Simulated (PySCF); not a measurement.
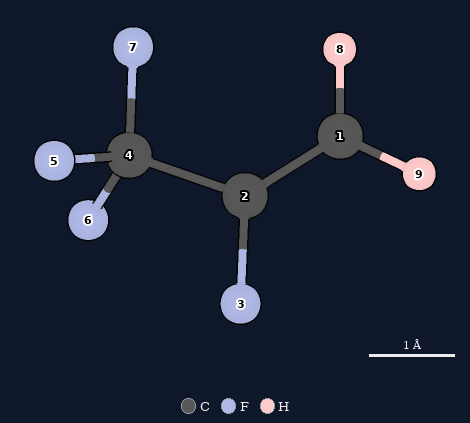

*The structure (ball-and-stick view, seen at a tilt; atoms are numbered from 1 in the order of the input).*

Bond lengths as drawn: C–C 1.32 to 1.51 Å, C–F 1.34 to 1.35 Å and C–H 1.08 to 1.09 Å.

**Run report: C3H2F4, frequency calculation**

The run: frequency calculation of C3H2F4. Method and program: B3LYP/pcSseg-1 displacements along normal modes, gas phase (PySCF 2.14.0).

The input sets isotopic masses.

## The input
```
{"job": {"xc": "B3LYP", "basis": "pcSseg-1", "grid": 2, "temperatures": [300, 500], "kind": "vib", "mass_numbers": [12, 12, 19, 12, 19, 19, 19, 1, 1]}, "charge": 0, "multiplicity": 1}
C     -1.427388    -0.131593     0.035836
C     -0.244587     0.421905     0.225538
F     -0.086645     1.614114     0.826894
C      1.089424    -0.153638    -0.179391
F      1.888896    -0.322021     0.889857
F      1.730187     0.664655    -1.034363
F      0.938397    -1.347543    -0.779257
H     -1.505359    -1.094853    -0.454232
H     -2.328679     0.372950     0.368398
```

The first line tells a small driver script what to run in PySCF; the rest is the geometry in Å.

Run on 1 CPU thread, shared host.

Command:
```bash
OMP_NUM_THREADS=1 python <driver script> task.json out
```

## Log
```
mode    cm-1    km/mol   phi_rrr   E(+)/cm-1  E(-)/cm-1
  1     64.24     1.09      -3.3      12.16      13.21
  2    233.41     1.41      15.9      42.82      41.52
  3    234.49     0.16      -3.0      42.18      42.67
  4    364.89     0.56     -19.4      65.07      66.64
  5    415.25     1.71     -24.9      73.89      75.63
  6    491.12     1.02      -0.1      88.40      88.50
  7    569.88     6.59     -19.4     101.93     103.42
  8    611.30    22.70       0.6     110.13     110.00
  9    678.30     0.62       0.6     122.08     122.18
 10    755.29     0.19       0.4     138.64     138.74
 11    788.12     2.06     -87.2     138.79     145.01
 12    923.62    55.51       1.3     168.98     168.34
 13    954.03    23.97     113.2     176.42     168.15
 14   1159.25   203.68     -27.2     207.72     209.63
 15   1169.79   331.68      15.4     211.53     210.43
 16   1199.50   308.32    -203.8     208.94     223.60
 17   1366.45   132.92      24.2     246.98     245.25
 18   1411.04    63.56     -77.3     251.44     257.04
 19   1750.39    47.06     396.7     329.91     301.36
 20   3171.32     5.36   -1323.3     525.88     621.00
 21   3269.17     1.93     406.3     605.99     576.89
```

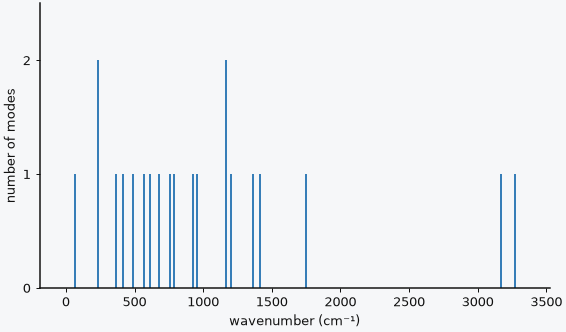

*Harmonic vibrational wavenumbers from the force constants; neighbouring modes closer than 15 cm⁻¹ are counted in one stick.*

21 modes from 64 to 3269 cm⁻¹, none imaginary.

## Summary

| quantity | value |
| --- | --- |
| outcome | converged |
| wavenumbers, lowest and highest | 64 and 3269 cm⁻¹ |
| wall time | 11 min |
| peak memory | 0.66 GiB |

Hardware: one thread of AMD EPYC 7R43. The machine was shared with other jobs.
